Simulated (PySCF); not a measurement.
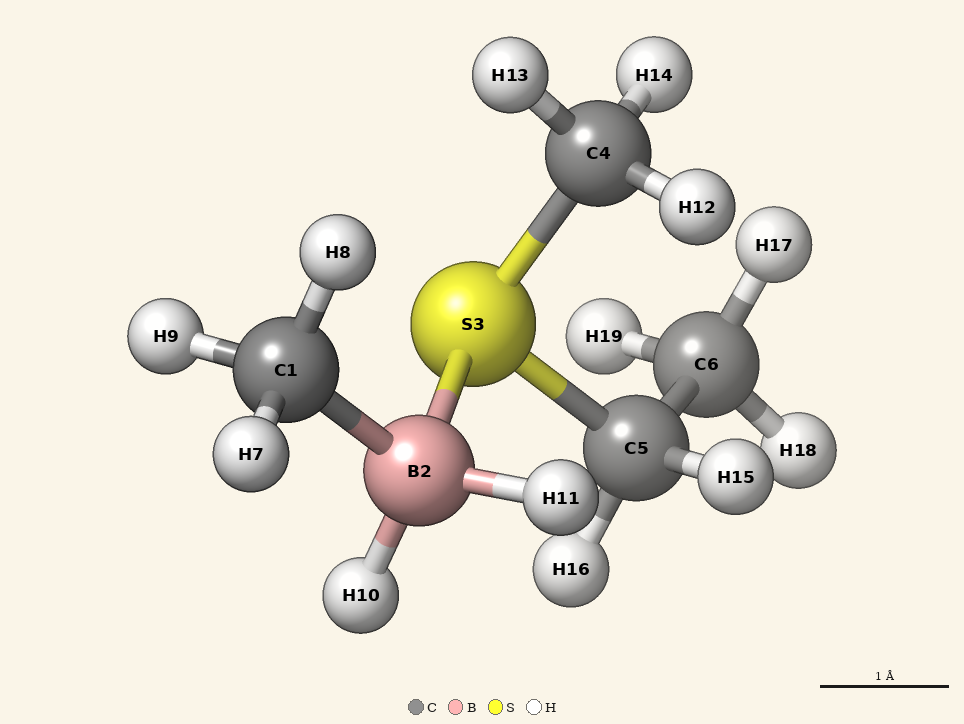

Numbered structure. Computed geometry: PBE0-D3(BJ)/def2-SVP optimisation. No frequency run is at hand to confirm it as a minimum.

Describe the coordination of atom 1.

Answer. C1 has 4 neighbours (B2 at 1.61, H7 at 1.10, H8 at 1.10, H9 at 1.10 Å); the arrangement is tetrahedral.

How are the neighbours of atom 3 arranged?

Answer. S3 has 3 neighbours (B2 at 1.98, C4 at 1.80, C5 at 1.81 Å); the arrangement is trigonal pyramidal.

What is the geometry at C6?

Answer. C6 has 4 neighbours (C5 at 1.51, H17 at 1.10, H18 at 1.10, H19 at 1.10 Å); the arrangement is tetrahedral.

How are the neighbours of atom 5 arranged?

Answer. C5 has 4 neighbours (S3 at 1.81, C6 at 1.51, H15 at 1.10, H16 at 1.10 Å); the arrangement is tetrahedral.

What is the dihedral angle C1–B2–S3–C5?

Answer. 175° in size, that is anti.

Timing: the PBE0-D3(BJ)/def2-SVP geometry optimisation behind this (19 atoms in its input) took 57 s of wall time on one thread of Arm Neoverse V1, with a peak memory of 0.59 GiB. The host was shared, so the time is rough.
